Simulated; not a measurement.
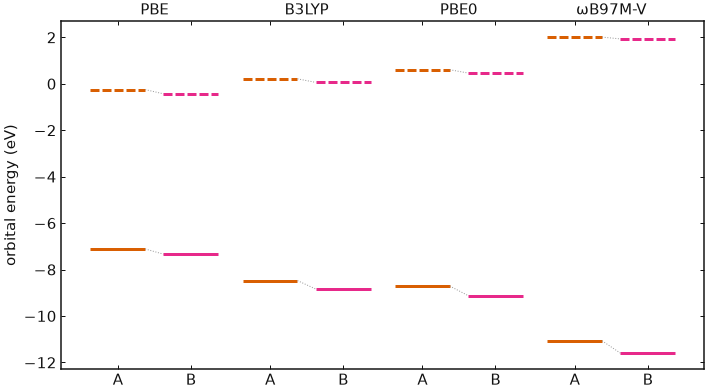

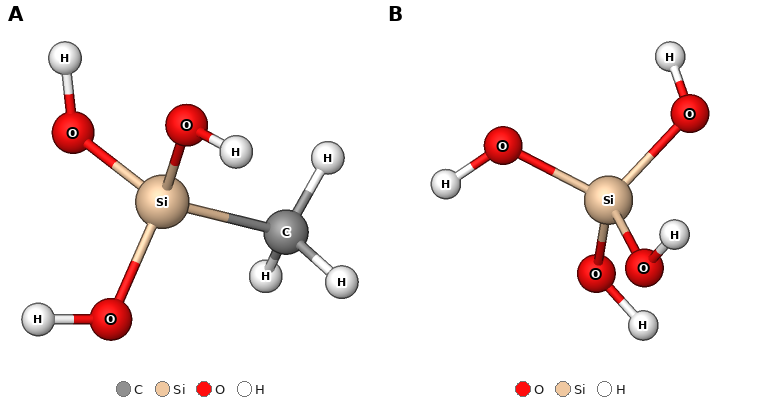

One change: A, CH₆O₃Si (SMILES C[Si](O)(O)O), becomes B, SiH₄O₄ (SMILES O[Si](O)(O)O). CH₃ on Si is replaced by OH. HOMO (solid) and LUMO (dashed) computed in def2-TZVPP at PBE0-D4/def2-TZVP geometries, both minima by their frequencies, gas phase. Empty levels above zero depend strongly on the basis.

### What does the change do to HOMO and LUMO?

PBE: the HOMO falls by 0.23 eV, the LUMO falls by 0.18 eV, and the separation goes from 6.86 to 6.91 eV. B3LYP: the HOMO falls by 0.36 eV, the LUMO falls by 0.15 eV, and the separation goes from 8.69 to 8.90 eV. PBE0: the HOMO falls by 0.41 eV, the LUMO falls by 0.14 eV, and the separation goes from 9.32 to 9.58 eV. ωB97M-V: the HOMO falls by 0.53 eV, the LUMO falls by 0.08 eV, and the separation goes from 13.08 to 13.53 eV.

### Do the functionals agree on the effect?

They agree on the direction for both levels; the HOMO shift lies between −0.53 and −0.23 eV and the LUMO shift between −0.18 and −0.08 eV, while the separations themselves differ by up to 6.6 eV between functionals.
